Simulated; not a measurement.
# Electronic density of states of amorphous Ge₂Sb₂Te₅ with 10 at. % N by PBE and r²SCAN

Amorphous Ge₂Sb₂Te₅ with 10 at. % N. The cell has 80 atoms. It was melted and quenched with a machine-learned potential, then relaxed with PBE. The same atoms were then run with PBE and r²SCAN, each at the Γ point alone. Each curve has its zero at its own highest filled level.

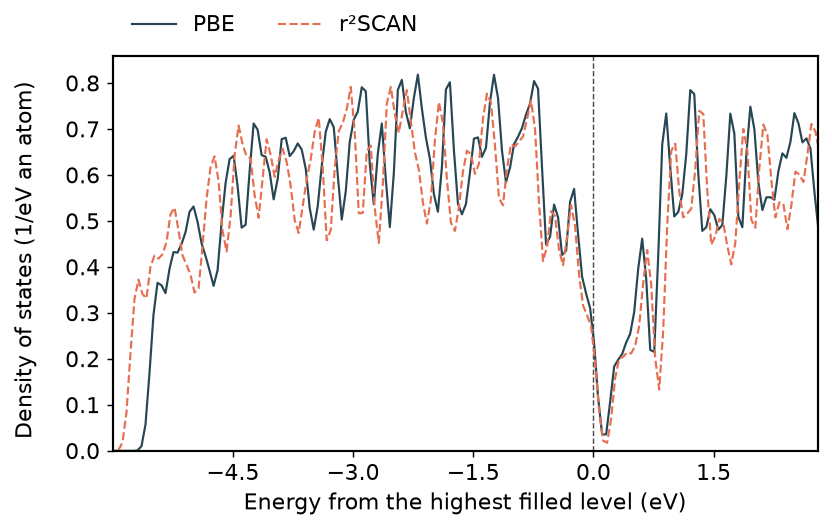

| functional | gap (eV) |
| --- | --- |
| PBE | 0.27 |
| r²SCAN | 0.30 |

From PBE to r²SCAN the gap grows by 0.03 eV, from 0.27 to 0.30 eV. Spin–orbit coupling is left out.

Values given without a source come from calculations.

Wall times of the underlying runs (SCF and DOS, Ge2Sb2Te5N, 80 atoms, k-mesh 1×1×1), all on 4 threads of Arm Neoverse V1, shared host:

| level | cutoff | wall time |
| --- | --- | --- |
| PBE+D3(BJ) | 420 eV | 62 s |
| r2SCAN+D3(BJ) | 500 eV | 2.4 min |
